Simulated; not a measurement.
**Frequency calculation, with input and output: Si$_{2}$H$_{4}$ClF**

The run: frequency calculation of Si$_{2}$H$_{4}$ClF, SMILES F[SiH]([SiH3])Cl. Method and program: HF/3-21G, RHF.

The geometry was optimised with HF/3-21G. Figures and captions count atoms from 1; the log counts them from 0 in places.

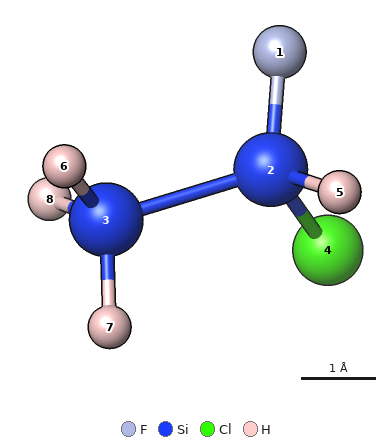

The input geometry (ball-and-stick view, seen at a tilt; atoms are numbered from 1 in the order of the input).

## Input
```yaml
crystal:
  periodic: [false, false, false]
  atoms:
    - {symbol: F, position_ang: [-1.348556, 1.865114, 0.169501]}
    - {symbol: Si, position_ang: [-0.360187, 0.839568, -0.627743]}
    - {symbol: Si, position_ang: [0.546136, -0.808304, 0.785363]}
    - {symbol: Cl, position_ang: [-1.557511, -0.190471, -2.131085]}
    - {symbol: H, position_ang: [0.602512, 1.641390, -1.396542]}
    - {symbol: H, position_ang: [1.369434, -0.147893, 1.827924]}
    - {symbol: H, position_ang: [1.396827, -1.666347, -0.071869]}
    - {symbol: H, position_ang: [-0.556456, -1.590157, 1.388550]}
basis:
  gaussian:
    orbitals: 3-21G.json
phonons:
  temperatures: {t_min: 298.15, t_max: 298.15, t_step: 1}
hamiltonian:
  xc: hf
```

Launched with:
```bash
dft run input.yaml --threads 1 --pin off --max-ram 3480MiB --events-out events.jsonl --progress --plain --runs-dir runs
```

## Output
```
Functional definition: HF
  name "HF"
  exchange = exact_x
  correlation = 0
648 factors; integrals over basis functions are off by at most 2.5e-4 eV
mean field evaluation 1: about -30839.3821 eV, gradient 2.6e1 eV
mean field evaluation 2: about -30839.5533 eV, gradient 2.7e1 eV
mean field evaluation 4: about -30841.3788 eV, gradient 1.7e0 eV
mean field evaluation 8: about -30841.4029 eV, gradient 1.4e-1 eV
mean field -30841.40297263 eV, -1133.4006541905 hartree, gradient 6.3e-5 eV, S^2 0.000000; 0 other end points of the search recorded, 0 dependent functions left out
the calculation of the forces begins
reference -30841.40297263 eV, -1133.4006541905 hartree; 29, 29 occupied and 27, 27 virtual orbitals, 648 factors
these checks for a lower state are left out or cut short: stability, starts, cluster_reference, orbital_swaps, neighbouring_geometries, increment
648 factors; integrals over basis functions are off by at most 2.5e-4 eV
mean field evaluation 16: about -30841.4029 eV, gradient 2.5e-3 eV
mean field -30841.40292029 eV, -1133.4006522670 hartree, gradient 3.8e-6 eV, S^2 0.000000; 0 other end points of the search recorded, 0 dependent functions left out
[... from here on the field's lines of each further geometry are left out, up to the last ...]
the calculation of the forces begins
reference -30841.40295664 eV, -1133.4006536027 hartree; 29, 29 occupied and 27, 27 virtual orbitals, 648 factors
these checks for a lower state are left out or cut short: stability, starts, cluster_reference, orbital_swaps, neighbouring_geometries, increment
648 factors; integrals over basis functions are off by at most 2.5e-4 eV
mean field -30841.40295784 eV, -1133.4006536468 hartree, gradient 3.9e-6 eV, S^2 0.000000; 0 other end points of the search recorded, 0 dependent functions left out
the calculation of the forces begins
reference -30841.40295784 eV, -1133.4006536468 hartree; 29, 29 occupied and 27, 27 virtual orbitals, 648 factors
Total energy: -30841.40297263 eV, -1133.4006541905 hartree
Atom 0 at    -1.348556     1.865114     0.169501 Å, force    -0.000699     0.000055     0.000612 eV/Å
Atom 1 at    -0.360187     0.839568    -0.627743 Å, force     0.000234     0.001026     0.000970 eV/Å
Atom 2 at     0.546136    -0.808304     0.785363 Å, force    -0.000251    -0.000359    -0.000237 eV/Å
Atom 3 at    -1.557511    -0.190471    -2.131085 Å, force     0.000093    -0.000159    -0.000290 eV/Å
Atom 4 at     0.602512     1.641390    -1.396542 Å, force     0.000517    -0.000472    -0.001309 eV/Å
Atom 5 at     1.369434    -0.147893     1.827924 Å, force    -0.000696    -0.000534    -0.000149 eV/Å
Atom 6 at     1.396827    -1.666347    -0.071869 Å, force    -0.000492     0.000228     0.000639 eV/Å
Atom 7 at    -0.556456    -1.590157     1.388550 Å, force     0.001294     0.000214    -0.000235 eV/Å
Dipole moment:     0.676308    -0.050661     0.415884 e Å
Vibrations: 104.14 119.61 183.02 245.18 389.87 496.11 577.49 581.07 792.29 908.14 935.63 972.39 990.48 1006.93 2302.59 2314.74 2324.25 2387.78 cm⁻¹, zero-point energy 1.093027 eV
```

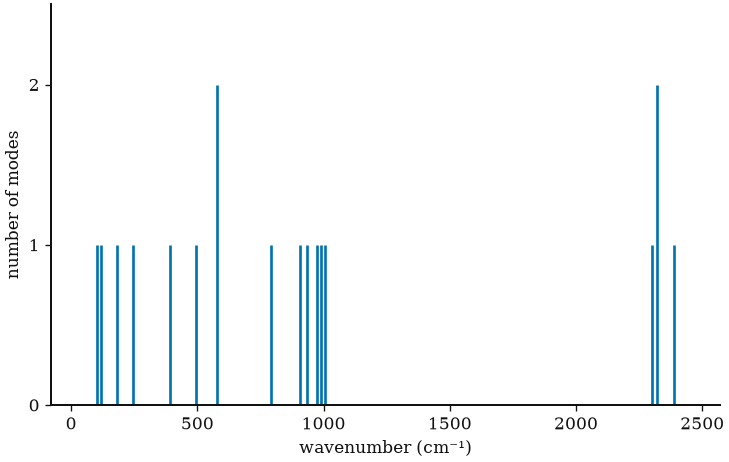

Harmonic vibrational wavenumbers from the force constants; neighbouring modes closer than 10 cm⁻¹ are counted in one stick. 18 modes from 104 to 2388 cm⁻¹, none imaginary.

## Key numbers

```json
{"quantity": "outcome", "value": "converged"}
{"quantity": "total energy", "value": "−1133.400654 hartree"}
{"quantity": "basis functions", "value": "56"}
{"quantity": "largest force", "value": "0.001 eV/Å"}
{"quantity": "zero-point energy", "value": "0.040168 hartree"}
{"quantity": "dipole moment", "value": "3.82 D"}
{"quantity": "wavenumbers, lowest and highest", "value": "104 and 2388 cm⁻¹"}
{"quantity": "hardware", "value": "1 thread of Intel Xeon (Sapphire Rapids), 16 GiB of memory available, shared host"}
{"quantity": "wall time", "value": "43 s"}
{"quantity": "peak memory", "value": "0.12 GiB"}
```
